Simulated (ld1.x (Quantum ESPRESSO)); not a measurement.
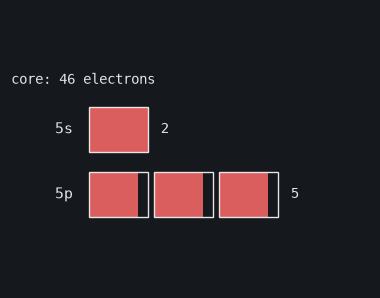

The valence shells of the reference configuration: a box for each of the 2l + 1 orbitals, shaded by the share of the shell that is filled, with the electron count at the right.

Pseudopotential generation for I (part 1 of 2)

Iodine (I, Z = 53), core [Kr] 4d10, reference valence 5s2 5p5, valence charge 7. Computed at this level: TM potential, PBE, scalar-relativistic, made with ld1.x (Quantum ESPRESSO) 7.5.

### Input
```
 &input
   title='I', zed=53., rel=1, dft='PBE', iswitch=3,
   config='[Kr] 4d10 5s2 5p5 5d-2',
   nld=3, rlderiv=2.05, eminld=-3.0, emaxld=5.0, deld=0.02
 /
 &inputp
   pseudotype=2, tm=.true., lloc=-1, rcloc=1.90,
   nlcc=.true., rcore=1.15,
   file_pseudopw='I.UPF', file_wfcaegen='ae.wfc', file_wfcncgen='nc.wfc', file_beta='beta', file_chi='chi'
 /
3
5S  1  0   2.00   0.00  1.35  1.35  0.0
5P  2  1   5.00   0.00  1.90  1.90  0.0
5D  3  2  -2.00   0.30  1.74  1.74  0.0
 &test
   configts(1)='5s2 5p5'
 /
```

### Input of the test run
```
 &input
   title='I', zed=53., rel=1, dft='PBE', iswitch=2,
   config='[Kr] 4d10 5s2 5p5 5d-2'
 /
 &test
   file_pseudo='I.UPF', nconf=8,
   configts(1)='5s2 5p5',
   configts(2)='5s2 5p4',
   configts(3)='5s2 5p3',
   configts(4)='5s2 5p2',
   configts(5)='5s2 5p5.3',
   configts(6)='5s2 5p4.5',
   configts(7)='5s1 5p6',
   configts(8)='5s1 5p5'
 /
```

Launched with:
```bash
ld1.x < I.in > I.out
```

### The program's output
```
     Program LD1 v.7.5
     --------------------------- All-electron run ----------------------------

     I
     scalar relativistic calculation

     atomic number is 53.00
     dft =PBE   lsd =0 sic =0 latt =0  beta=0.20 tr2=1.0E-14
     Exchange-correlation= PBE
                           (   1   4   3   4   0   0   0)
     mesh =1247 r(mesh) =  99.95380 a.u. xmin = -7.00 dx = 0.01250
     1 Ry =  13.60569312 eV, c = 137.03599908

     n l     nl                  e(Ry)          e(Ha)          e(eV)
     1 0     1S 1( 2.00)     -2424.3583     -1212.1792    -32985.0753
     2 0     2S 1( 2.00)      -374.5694      -187.2847     -5096.2757
     2 1     2P 1( 6.00)      -336.1798      -168.0899     -4573.9590
     3 0     3S 1( 2.00)       -75.5998       -37.7999     -1028.5883
     3 1     3P 1( 6.00)       -63.1611       -31.5805      -859.3504
     4 0     4S 1( 2.00)       -13.2735        -6.6367      -180.5947
     4 1     4P 1( 6.00)        -9.3762        -4.6881      -127.5694
     3 2     3D 1(10.00)       -44.5378       -22.2689      -605.9680
     4 2     4D 1(10.00)        -3.6954        -1.8477       -50.2791
     5 0     5S 1( 2.00)        -1.2794        -0.6397       -17.4072
     5 1     5P 1( 5.00)        -0.5208        -0.2604        -7.0858

     final scf error:  6.9E-15 reached in  24 iterations

     Etot =  -14232.800439 Ry,   -7116.400219 Ha, -193647.115053 eV

     Ekin =   14939.887313 Ry,    7469.943657 Ha,  203267.522078 eV
     Encl =  -34438.631382 Ry,  -17219.315691 Ha, -468561.450163 eV
     Eh   =    5627.968328 Ry,    2813.984164 Ha,   76572.409982 eV
     Exc  =    -362.024698 Ry,    -181.012349 Ha,   -4925.596949 eV

     normalization and overlap integrals

     s(1S/1S) =  1.000000  <r> =   0.0272  <r2> =    0.0010  r(max) =   0.0175
     s(2S/2S) =  1.000000  <r> =   0.1172  <r2> =    0.0162  r(max) =   0.0995
     s(2P/2P) =  1.000000  <r> =   0.1025  <r2> =    0.0128  r(max) =   0.0794
     s(3S/3S) =  1.000000  <r> =   0.3141  <r2> =    0.1127  r(max) =   0.2843
     s(3P/3P) =  1.000000  <r> =   0.3121  <r2> =    0.1130  r(max) =   0.2807
     s(4S/4S) =  1.000000  <r> =   0.7400  <r2> =    0.6185  r(max) =   0.6820
     s(4P/4P) =  1.000000  <r> =   0.7920  <r2> =    0.7147  r(max) =   0.7169
     s(3D/3D) =  1.000000  <r> =   0.2886  <r2> =    0.0986  r(max) =   0.2327
     s(4D/4D) =  1.000000  <r> =   0.9213  <r2> =    0.9944  r(max) =   0.7825
     s(5S/5S) =  1.000000  <r> =   1.9657  <r2> =    4.3827  r(max) =   1.6984
     s(5P/5P) =  1.000000  <r> =   2.4752  <r2> =    7.0926  r(max) =   2.0233

     ------------------------ End of All-electron run ------------------------

     --------------------- Generating NC pseudopotential ---------------------

      Generating local potential from pseudized AE potential:
      Matching radius rcloc =   1.9000

      Local pseudo, rcloc= 1.877 Estimated cut-off energy=     7.08 Ry

      Computing core charge for nlcc:

       r > 1.15 : true rho core
       r < 1.15 : rho core = a sin(br)/r    a=  19.06  b=   2.28

      Integrated core pseudo-charge :  13.24

      Wfc   5S  rcut= 1.356  Using Troullier-Martins method

      Wfc   5P  rcut= 1.877  Using Troullier-Martins method

      Wfc   5D  rcut= 1.741  Using Troullier-Martins method

     ------------------- End of pseudopotential generation -------------------

     --------------------------- All-electron run ----------------------------

     I
     scalar relativistic calculation

     atomic number is 53.00
     dft =PBE   lsd =0 sic =0 latt =0  beta=0.20 tr2=1.0E-14
     Exchange-correlation= PBE
                           (   1   4   3   4   0   0   0)
     mesh =1247 r(mesh) =  99.95380 a.u. xmin = -7.00 dx = 0.01250
     1 Ry =  13.60569312 eV, c = 137.03599908

     n l     nl                  e(Ry)          e(Ha)          e(eV)
     1 0     1S 1( 2.00)     -2424.3583     -1212.1792    -32985.0753
     2 0     2S 1( 2.00)      -374.5694      -187.2847     -5096.2757
     2 1     2P 1( 6.00)      -336.1798      -168.0899     -4573.9590
     3 0     3S 1( 2.00)       -75.5998       -37.7999     -1028.5883
     3 1     3P 1( 6.00)       -63.1611       -31.5805      -859.3504
     4 0     4S 1( 2.00)       -13.2735        -6.6367      -180.5947
     4 1     4P 1( 6.00)        -9.3762        -4.6881      -127.5694
     3 2     3D 1(10.00)       -44.5378       -22.2689      -605.9680
     4 2     4D 1(10.00)        -3.6954        -1.8477       -50.2791
     5 0     5S 1( 2.00)        -1.2794        -0.6397       -17.4072
     5 1     5P 1( 5.00)        -0.5208        -0.2604        -7.0858

     final scf error:  6.9E-15 reached in  24 iterations

     Etot =  -14232.800439 Ry,   -7116.400219 Ha, -193647.115053 eV

     Ekin =   14939.887313 Ry,    7469.943657 Ha,  203267.522078 eV
     Encl =  -34438.631382 Ry,  -17219.315691 Ha, -468561.450163 eV
     Eh   =    5627.968328 Ry,    2813.984164 Ha,   76572.409982 eV
     Exc  =    -362.024698 Ry,    -181.012349 Ha,   -4925.596949 eV

     normalization and overlap integrals

     s(1S/1S) =  1.000000  <r> =   0.0272  <r2> =    0.0010  r(max) =   0.0175
     s(2S/2S) =  1.000000  <r> =   0.1172  <r2> =    0.0162  r(max) =   0.0995
     s(2P/2P) =  1.000000  <r> =   0.1025  <r2> =    0.0128  r(max) =   0.0794
     s(3S/3S) =  1.000000  <r> =   0.3141  <r2> =    0.1127  r(max) =   0.2843
     s(3P/3P) =  1.000000  <r> =   0.3121  <r2> =    0.1130  r(max) =   0.2807
     s(4S/4S) =  1.000000  <r> =   0.7400  <r2> =    0.6185  r(max) =   0.6820
     s(4P/4P) =  1.000000  <r> =   0.7920  <r2> =    0.7147  r(max) =   0.7169
     s(3D/3D) =  1.000000  <r> =   0.2886  <r2> =    0.0986  r(max) =   0.2327
     s(4D/4D) =  1.000000  <r> =   0.9213  <r2> =    0.9944  r(max) =   0.7825
     s(5S/5S) =  1.000000  <r> =   1.9657  <r2> =    4.3827  r(max) =   1.6984
     s(5P/5P) =  1.000000  <r> =   2.4752  <r2> =    7.0926  r(max) =   2.0233

     ------------------------ End of All-electron run ------------------------

     Computing logarithmic derivative in   2.06159
     Computing logarithmic derivative in   2.06159
     Computing the partial wave expansion
     R is outside the sphere for l=    0 j= 0.00
     R is outside the sphere for l=    1 j= 0.00
     R is outside the sphere for l=    2 j= 0.00

     ---------------------- Testing the pseudopotential ----------------------

     I
     scalar relativistic calculation

     atomic number is 53.00   valence charge is  7.00
     dft =PBE   lsd =0 sic =0 latt =0  beta=0.20 tr2=1.0E-14
     mesh =1247 r(mesh) =  99.95380 xmin = -7.00 dx = 0.01250

     n l     nl             e AE (Ry)        e PS (Ry)    De AE-PS (Ry)
     1 0     5S   1( 2.00)       -1.27940       -1.27939       -0.00001
     2 1     5P   1( 5.00)       -0.52079       -0.52079        0.00000

     eps = 5.1E-15  iter =  4

     Etot =  -14232.800439 Ry,   -7116.400219 Ha, -193647.115053 eV
     Etotps =   -46.573715 Ry,     -23.286858 Ha,    -633.667680 eV

     Ekin =       6.492126 Ry,       3.246063 Ha,      88.329874 eV
     Encl =     -47.445089 Ry,     -23.722545 Ha,    -645.523324 eV
     Ehrt =      18.978266 Ry,       9.489133 Ha,     258.212463 eV
     Ecxc =     -28.971442 Ry,     -14.485721 Ha,    -394.176547 eV
     (Ecc =     -23.425553 Ry,     -11.712777 Ha,    -318.720891 eV)
     Epseu=       4.372424 Ry,       2.186212 Ha,      59.489853 eV

     ---------------------- End of pseudopotential test ----------------------
```

### Output of the test run (extracts)
```
     ---------------------- Testing the pseudopotential ----------------------

     I
     scalar relativistic calculation

     atomic number is 53.00   valence charge is  7.00
     dft =PBE   lsd =0 sic =0 latt =0  beta=0.20 tr2=1.0E-14
     mesh =1247 r(mesh) =  99.95380 xmin = -7.00 dx = 0.01250

     n l     nl             e AE (Ry)        e PS (Ry)    De AE-PS (Ry)
     1 0     5S   1( 2.00)       -1.27940       -1.27939       -0.00001
     2 1     5P   1( 5.00)       -0.52079       -0.52079        0.00000

     eps = 1.8E-15  iter =  4

     Etot =  -14232.800439 Ry,   -7116.400219 Ha, -193647.115053 eV
     Etotps =   -46.573715 Ry,     -23.286858 Ha,    -633.667675 eV

     Ekin =       6.492127 Ry,       3.246063 Ha,      88.329881 eV
     Encl =     -47.445090 Ry,     -23.722545 Ha,    -645.523328 eV
     Ehrt =      18.978266 Ry,       9.489133 Ha,     258.212466 eV
     Ecxc =     -28.971442 Ry,     -14.485721 Ha,    -394.176548 eV
     (Ecc =     -23.425553 Ry,     -11.712777 Ha,    -318.720891 eV)
     Epseu=       4.372424 Ry,       2.186212 Ha,      59.489854 eV

     ---------------------- End of pseudopotential test ----------------------

     ---------------------- Testing the pseudopotential ----------------------

     I
     scalar relativistic calculation

     atomic number is 53.00   valence charge is  7.00
     dft =PBE   lsd =0 sic =0 latt =0  beta=0.20 tr2=1.0E-14
     mesh =1247 r(mesh) =  99.95380 xmin = -7.00 dx = 0.01250

     n l     nl             e AE (Ry)        e PS (Ry)    De AE-PS (Ry)
     1 0     5S   1( 2.00)       -1.92933       -1.92790       -0.00143
     2 1     5P   1( 4.00)       -1.12812       -1.12752       -0.00060

     eps = 4.5E-17  iter =  9

     Etot =  -14231.982320 Ry,   -7115.991160 Ha, -193635.983973 eV
     Etotps =   -45.755639 Ry,     -22.877819 Ha,    -622.537182 eV
     dEtot_ae =       0.818119 Ry
     dEtot_ps =       0.818076 Ry,   Delta E=       0.000043 Ry

     Ekin =       6.102297 Ry,       3.051148 Ha,      83.025980 eV
     Encl =     -42.583825 Ry,     -21.291912 Ha,    -579.382451 eV
     Ehrt =      14.784341 Ry,       7.392171 Ha,     201.151208 eV
     Ecxc =     -28.406582 Ry,     -14.203291 Ha,    -386.491231 eV
     (Ecc =     -23.425553 Ry,     -11.712777 Ha,    -318.720891 eV)
     Epseu=       4.348129 Ry,       2.174065 Ha,      59.159313 eV

     ---------------------- End of pseudopotential test ----------------------

     ---------------------- Testing the pseudopotential ----------------------

     I
     scalar relativistic calculation

     atomic number is 53.00   valence charge is  7.00
     dft =PBE   lsd =0 sic =0 latt =0  beta=0.20 tr2=1.0E-14
     mesh =1247 r(mesh) =  99.95380 xmin = -7.00 dx = 0.01250

     n l     nl             e AE (Ry)        e PS (Ry)    De AE-PS (Ry)
     1 0     5S   1( 2.00)       -2.64620       -2.64307       -0.00312
     2 1     5P   1( 3.00)       -1.79929       -1.79797       -0.00133

     eps = 9.1E-15  iter =  9

     Etot =  -14230.523651 Ry,   -7115.261826 Ha, -193616.137782 eV
     Etotps =   -44.297543 Ry,     -22.148772 Ha,    -602.698781 eV
     dEtot_ae =       2.276787 Ry
     dEtot_ps =       2.276172 Ry,   Delta E=       0.000616 Ry

     Ekin =       5.497149 Ry,       2.748574 Ha,      74.792518 eV
     Encl =     -37.098300 Ry,     -18.549150 Ha,    -504.748090 eV
     Ehrt =      10.825533 Ry,       5.412766 Ha,     147.288877 eV
     Ecxc =     -27.768608 Ry,     -13.884304 Ha,    -377.811153 eV
     (Ecc =     -23.425553 Ry,     -11.712777 Ha,    -318.720891 eV)
     Epseu=       4.246683 Ry,       2.123342 Ha,      57.779068 eV

     ---------------------- End of pseudopotential test ----------------------

     ---------------------- Testing the pseudopotential ----------------------

     I
     scalar relativistic calculation

     atomic number is 53.00   valence charge is  7.00
     dft =PBE   lsd =0 sic =0 latt =0  beta=0.20 tr2=1.0E-14
     mesh =1247 r(mesh) =  99.95380 xmin = -7.00 dx = 0.01250

     n l     nl             e AE (Ry)        e PS (Ry)    De AE-PS (Ry)
     1 0     5S   1( 2.00)       -3.41498       -3.41054       -0.00445
     2 1     5P   1( 2.00)       -2.52054       -2.51890       -0.00164

     eps = 3.6E-15  iter = 10

     Etot =  -14228.368071 Ry,   -7114.184035 Ha, -193586.809613 eV
     Etotps =   -42.142912 Ry,     -21.071456 Ha,    -573.383529 eV
     dEtot_ae =       4.432368 Ry
     dEtot_ps =       4.430803 Ry,   Delta E=       0.001565 Ry

     Ekin =       4.691456 Ry,       2.345728 Ha,      63.830510 eV
     Encl =     -31.099868 Ry,     -15.549934 Ha,    -423.135263 eV
     Ehrt =       7.303874 Ry,       3.651937 Ha,      99.374270 eV
     Ecxc =     -27.083763 Ry,     -13.541882 Ha,    -368.493374 eV
     (Ecc =     -23.425553 Ry,     -11.712777 Ha,    -318.720891 eV)
     Epseu=       4.045390 Ry,       2.022695 Ha,      55.040329 eV

     ---------------------- End of pseudopotential test ----------------------

     ---------------------- Testing the pseudopotential ----------------------

     I
     scalar relativistic calculation

     atomic number is 53.00   valence charge is  7.00
     dft =PBE   lsd =0 sic =0 latt =0  beta=0.20 tr2=1.0E-14
     mesh =1247 r(mesh) =  99.95380 xmin = -7.00 dx = 0.01250

     n l     nl             e AE (Ry)        e PS (Ry)    De AE-PS (Ry)
     1 0     5S   1( 2.00)       -1.10122       -1.10151        0.00029
     2 1     5P   1( 5.30)       -0.35438       -0.35449        0.00010

     eps = 7.7E-15  iter = 11

     Etot =  -14232.931472 Ry,   -7116.465736 Ha, -193648.897846 eV
     Etotps =   -46.704797 Ry,     -23.352399 Ha,    -635.451141 eV
     dEtot_ae =      -0.131033 Ry
     dEtot_ps =      -0.131082 Ry,   Delta E=       0.000049 Ry

     Ekin =       6.565022 Ry,       3.282511 Ha,      89.321676 eV
     Encl =     -48.754325 Ry,     -24.377163 Ha,    -663.336390 eV
     Ehrt =      20.237200 Ry,      10.118600 Ha,     275.341138 eV
     Ecxc =     -29.121082 Ry,     -14.560541 Ha,    -396.212500 eV
     (Ecc =     -23.425553 Ry,     -11.712777 Ha,    -318.720891 eV)
     Epseu=       4.368387 Ry,       2.184194 Ha,      59.434935 eV

     ---------------------- End of pseudopotential test ----------------------
```

(Continued in part 2.) Outcome of the run: generated, with a ghost state.

Time and hardware: the run behind this took 1.6 s of wall time on one thread (processor not recorded).
